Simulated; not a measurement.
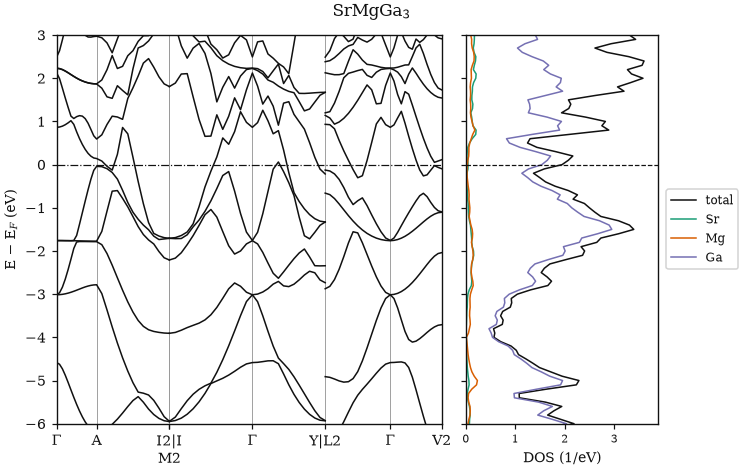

Band structure and density of states. Energies are counted from the Fermi level. The partial curves are projected on Löwdin-orthogonalised atomic shells; they sum to less than the total at higher energies, where shells without a projector contribute.

This input was run:

```
crystal:
  lattice:
    - [3.1787095, -3.1791759, 0.0]
    - [3.1787095, 3.1791759, 0.0]
    - [-0.0137091, 0.0, 5.7975385]
  atoms:
    - { symbol: Sr, position: [0.498203, 0.498203, 0.415549] }
    - { symbol: Mg, position: [0.997441, 0.997441, 0.166891] }
    - { symbol: Ga, position: [0.996255, 0.996255, 0.632872] }
    - { symbol: Ga, position: [0.497779, 0.008513, 0.892384] }
    - { symbol: Ga, position: [0.008513, 0.497779, 0.892384] }
basis:
  ecutwfc: 420
kpoints:
  mp_grid: { grid: [8, 8, 8] }
  band_path:
    path:
      - [[0.0, 0.0, 0.0], [0.0, 0.0, 0.5], [-0.49942633, 0.49942633, 0.5]]
      - [[-0.50057367, -0.49942633, 0.5], [-0.5, -0.5, 0.5], [0.0, 0.0, 0.0], [-0.5, 0.5, 0.0]]
      - [[-0.5, 0.0, 0.5], [0.0, 0.0, 0.0], [-0.5, 0.0, 0.0]]
    npoints: 14
hamiltonian:
  xc: pbe
scf:
  occupations: { method: gaussian, width: 0.1 }
  n_extra_bands: 12
output:
  forces: true
  stress: true
  eigenvalues: true
  populations: true
  dos: { projected: true, de: 0.02, nscf_kmesh: { grid: [10, 10, 10] } }
  bader: true
  write_density: true
  write_potential: true
  elf: true
  volumetric_format: npy
```

Run as:
```bash
dft run input.yaml --threads 1 --pin off --max-ram 3072MiB --backend cpu --events-out ev --progress --plain --runs-dir out
```

Question: Does this material conduct, going by its bands?

Answer: A metal: bands cross the Fermi level along this path.

Question: What carries the states at the Fermi level?

Answer: By projected weight, the states within 0.3 eV of the Fermi level are Ga almost alone; the projections cover about 85 % of the total there.

Question: What is the density of states at the Fermi level?

Answer: The density of states at the Fermi level is about 1.8 per eV and cell (mean within 0.25 eV), or 0.37 per atom.

The structure is an invented one, so it need not be a known or stable phase.

Time and hardware: the PBE single point behind this (5 atoms in its input) needed 4.3 min on one thread of Intel Xeon Platinum 8259CL (Skylake/Cascade Lake), with a peak memory of 1.1 GiB. The host was shared, and the program was a development build.
